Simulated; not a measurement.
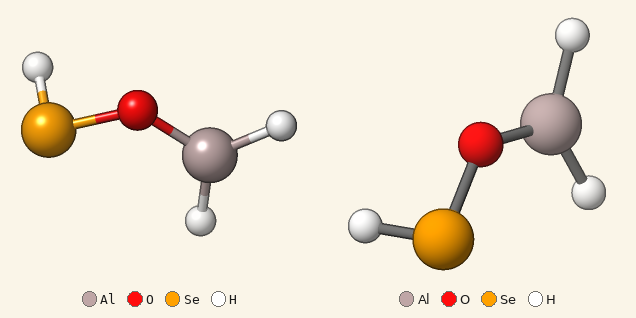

Both panels show the same species.

Question: Count the atoms of each element.

Answer: AlH3OSe, 6 atoms: 1 aluminium, 3 hydrogen, 1 oxygen and 1 selenium.

Question: What is the point group of this geometry?

Answer: C1.

Question: How many atoms are distinct by symmetry?

Answer: 6: 1 Al, 1 O, 1 Se, 1 H, 1 H, 1 H.

The parts below concern this one geometry. Atoms keep their numbers from picture to picture. The geometry was computed by an optimisation with PBE0-D4/def2-TZVP. No frequency run is at hand to confirm it as a minimum.

## Shape

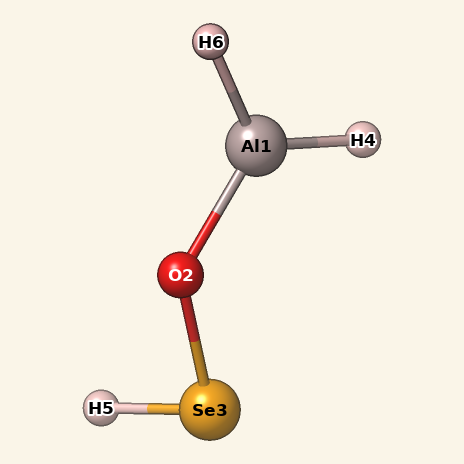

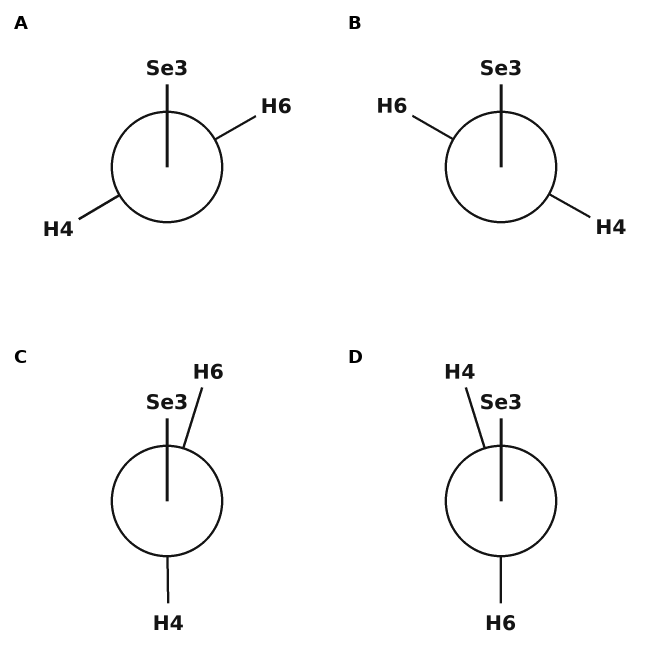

Atoms fade into the background with distance from the viewer. Bonds that would overlap in a projection are set slightly apart. No frequency run is at hand to confirm it as a minimum.

Question: Which Newman projection shows the view along O2–Al1, with O2 in front?

Answer: D. The torsion angle Se3–O2–Al1–H4 is −1°, synperiplanar (eclipsed).

## Electronic properties

No frequency run is at hand to confirm it as a minimum. Properties computed with RKS PBE0-D4/def2-TZVPP.

Question: Estimate the HOMO–LUMO gap.

Answer: 5.19 eV.

Question: What is the HOMO energy (Kohn–Sham orbital)?

Answer: −6.46 eV.

## Dipole moment

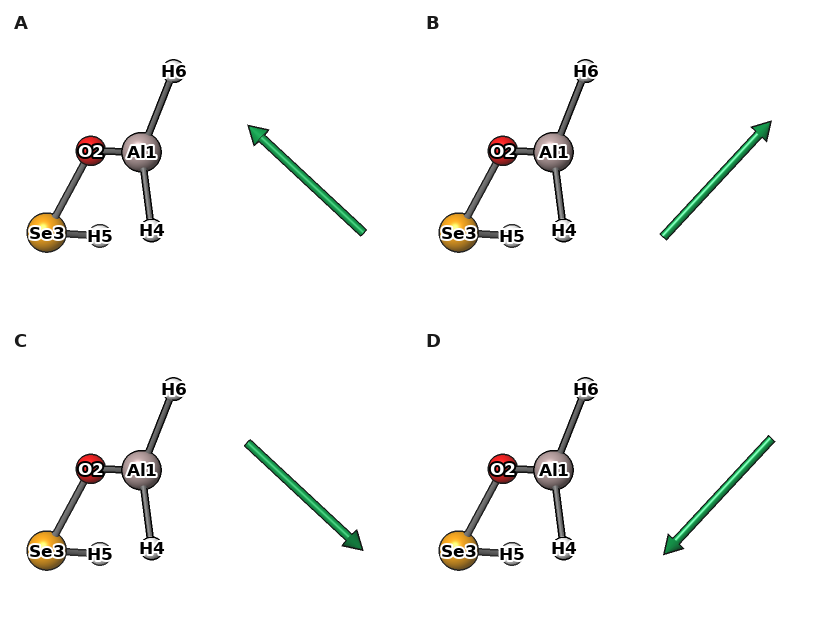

The same molecule four times, each with an arrow. No frequency run is at hand to confirm it as a minimum. Properties computed with RKS PBE0-D4/def2-TZVP.

Question: Which arrow points along the dipole moment, from the negative to the positive end?

Answer: C. The dipole moment is 0.88 D; it points from the side of O2 to the side of H4 (the outermost atoms at the two ends).

## Charges

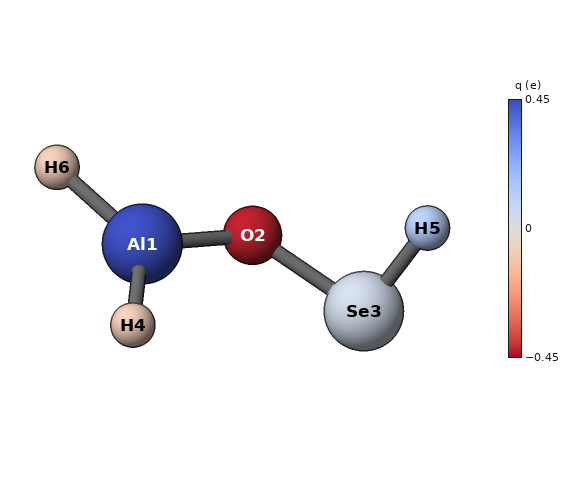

Atoms are coloured by their Mulliken charges. No frequency run is at hand to confirm it as a minimum. Level of theory: RKS PBE0-D4/def2-TZVP.

Question: Which atom carries the highest charge (most positive or least negative)?

Answer: Al1 (0.44 e).

Question: And the lowest?

Answer: O2 (−0.42 e).

List the Mulliken charges.

```csv
atom,value (e)
Al1,0.44
O2,−0.42
Se3,0.04
H4,−0.09
H5,0.12
H6,−0.09
```

Mulliken values depend strongly on the basis set and can even reverse the polarity of a bond.

Wall-clock times with 6 atoms in the input: PBE0-D4/def2-TZVPP, 3.1 s; PBE0-D4/def2-TZVP, 26 s. They ran on 2 threads of Arm Neoverse V1. Launch command: `dft run in.yaml --threads 2 --pin off --events-out ev --progress --plain --max-ram 4352MiB`. This isn't a like-for-like benchmark. The hosts were shared, and the program was a development build.
